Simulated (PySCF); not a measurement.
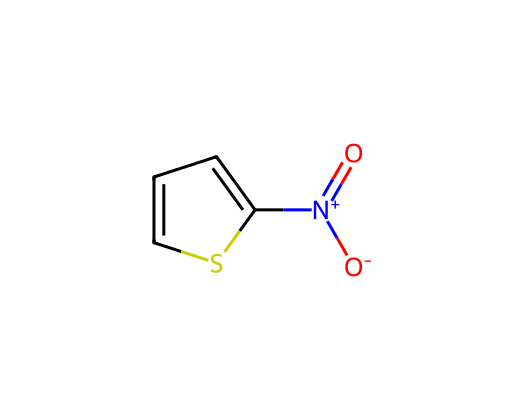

**Give its SMILES.**

O=[N+]([O-])c1cccs1

**What is the molecular formula?**

C4H3NO2S.

More results for the same structure follow; atom numbers are the same in all pictures, views and colours differ. The geometry was computed by an optimisation with PBE0-D3(BJ)/def2-SVP. No frequency run is at hand to confirm it as a minimum.

## Shape

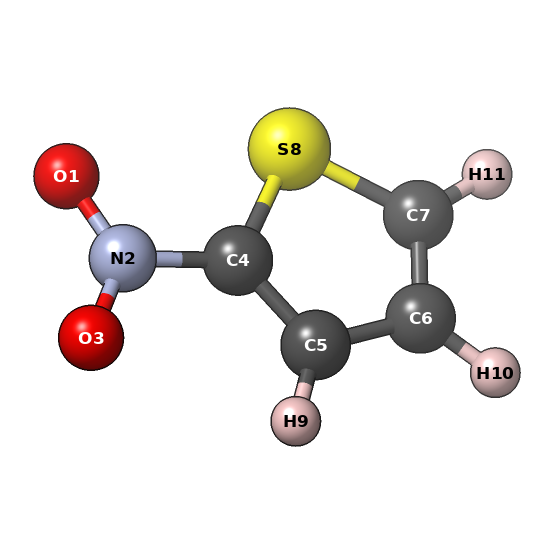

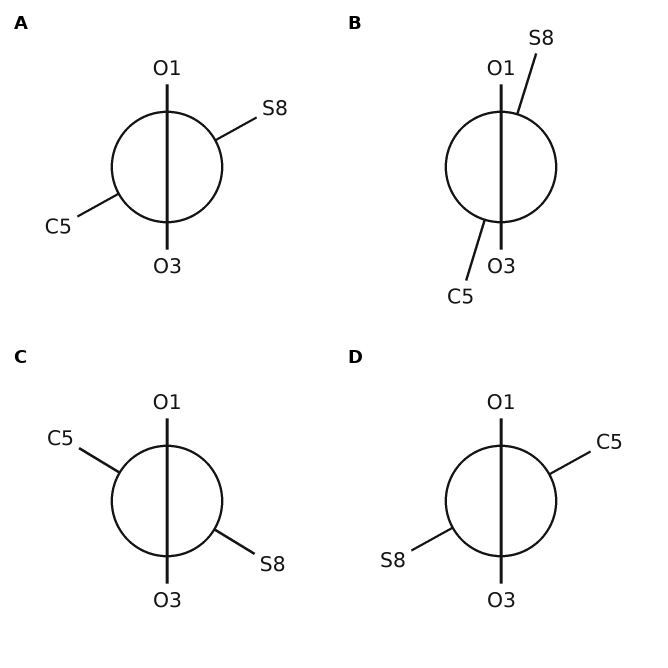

Atoms fade into the background with distance from the viewer. Bonds that would overlap in a projection are set slightly apart. No frequency run is at hand to confirm it as a minimum.

**Which Newman projection shows the view along N2–C4, with N2 in front?**

B. The torsion angle O1–N2–C4–S8 is 1°, synperiplanar (eclipsed).

## Dipole moment

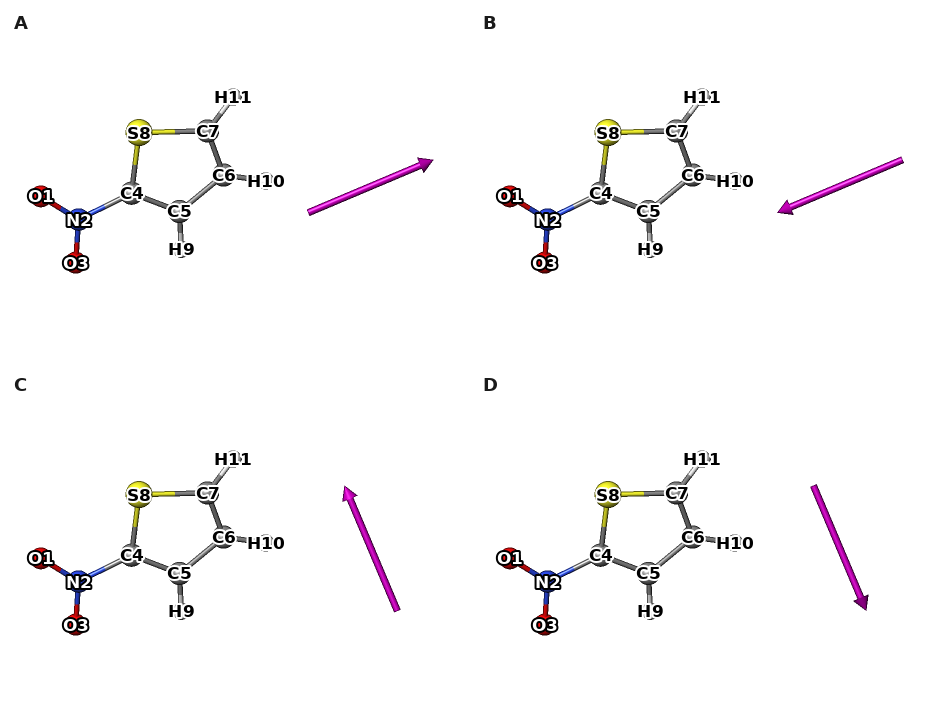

The same molecule four times, each with an arrow. No frequency run is at hand to confirm it as a minimum. Level of theory: PBE0/pcSseg-1 in cyclohexane (IEF-PCM) (PySCF 2.14.0).

**Which arrow points along the dipole moment, from the negative to the positive end?**

A. The dipole moment is 5.39 D; it points from the side of O1 to the side of H10, H11 (the outermost atoms at the two ends).

## Bond orders

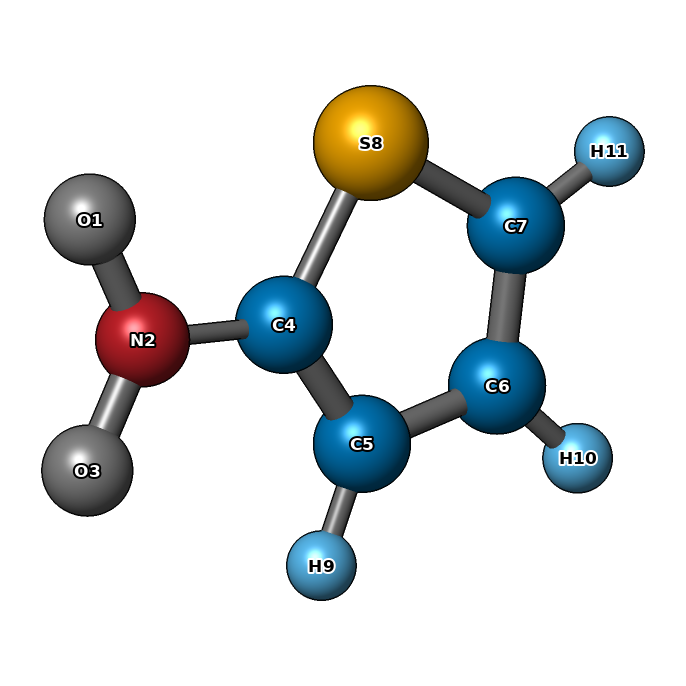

The thickness of each stick grows with its Mayer bond order. No frequency run is at hand to confirm it as a minimum. Level of theory: PBE0/pcSseg-1 in chloroform (IEF-PCM) (PySCF 2.14.0).

**Which bond has the lowest Mayer bond order?**

N2–C4, 0.81, at 1.436 Å.

List the Mayer bond orders of O1–N2, N2–O3, N2–C4, C4–C5, C4–S8, C5–C6, C5–H9, C6–C7, C6–H10, C7–S8, C7–H11.

```json
{"bond": "O1–N2", "Mayer order": "1.55", "length (Å)": "1.215"}
{"bond": "N2–O3", "Mayer order": "1.59", "length (Å)": "1.211"}
{"bond": "N2–C4", "Mayer order": "0.81", "length (Å)": "1.436"}
{"bond": "C4–C5", "Mayer order": "1.47", "length (Å)": "1.372"}
{"bond": "C4–S8", "Mayer order": "1.12", "length (Å)": "1.720"}
{"bond": "C5–C6", "Mayer order": "1.29", "length (Å)": "1.416"}
{"bond": "C5–H9", "Mayer order": "0.95", "length (Å)": "1.089"}
{"bond": "C6–C7", "Mayer order": "1.52", "length (Å)": "1.376"}
{"bond": "C6–H10", "Mayer order": "0.97", "length (Å)": "1.090"}
{"bond": "C7–S8", "Mayer order": "1.19", "length (Å)": "1.712"}
{"bond": "C7–H11", "Mayer order": "0.95", "length (Å)": "1.090"}
```

## Excitation

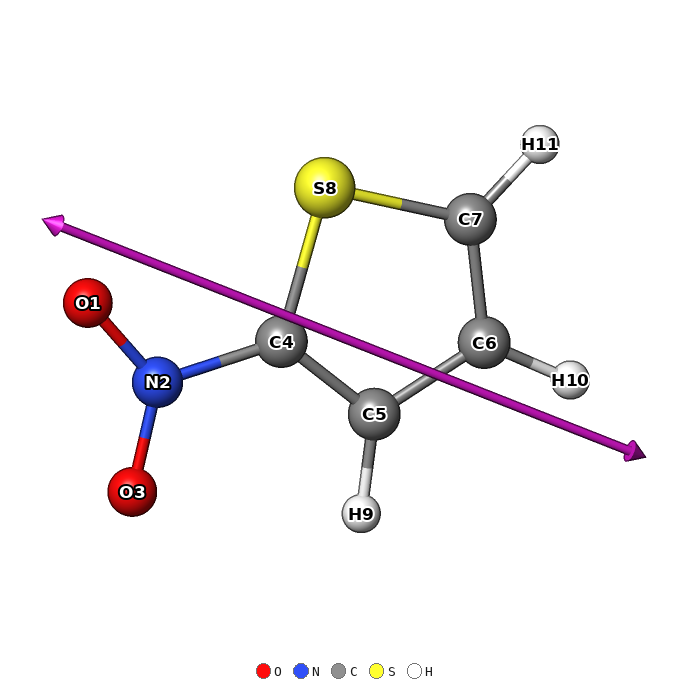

The double arrow shows the direction of the transition dipole to excited singlet state 4 (its length means nothing). No frequency run is at hand to confirm it as a minimum. Level of theory: TDDFT CAM-B3LYP/def2-SVPD, vertical, gas phase, core orbitals frozen in the response (PySCF 2.14.0).

**How is the transition polarised?**

In the molecular plane, nearly parallel to the C7–S8 bond.

**Where does the transition lie, and how strong is it?**

4.86 eV (255 nm), oscillator strength 0.079, mainly HOMO−1 → LUMO (weight 0.94); transition dipole 2.07 D.

Wall-clock times with 11 atoms in the input: PBE0/pcSseg-1 NMR shielding (2 runs), 17 to 19 s each; TDDFT CAM-B3LYP/def2-SVPD, 44 s; PBE0-D3(BJ)/def2-SVP geometry optimisation, 94 s. They ran on one thread of Arm Neoverse V1. This isn't a like-for-like benchmark. The hosts were shared with other jobs.
